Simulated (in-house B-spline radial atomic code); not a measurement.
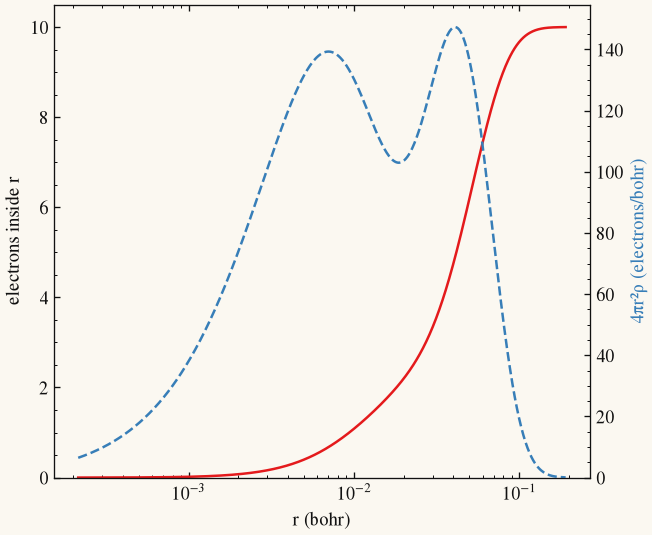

Np⁸³⁺ (Z = 93, 10 electrons); electrons: [Ne]. Method: scalar-relativistic (spin-free one-electron X2C) exchange-only LDA (Slater), spin-polarised, spherical fractional occupations, Fermi nucleus, basis-set limit; computed with an in-house B-spline radial code. Radial functions and radii carry no picture-change correction.

The plot shows the number of electrons inside radius r (solid) and the radial density 4πr²ρ (dashed).

### What does the plot show?

The count levels off at 10 electrons. Half of them lie within 0.0417 bohr, 90 % within 0.0800 bohr and 99 % within 0.120 bohr. The radial density has a minimum at 0.019 bohr, where the count stands at 2.1; this parts the shells that the density resolves.

The run behind this needed 0.11 s of wall time on one thread (processor not recorded).
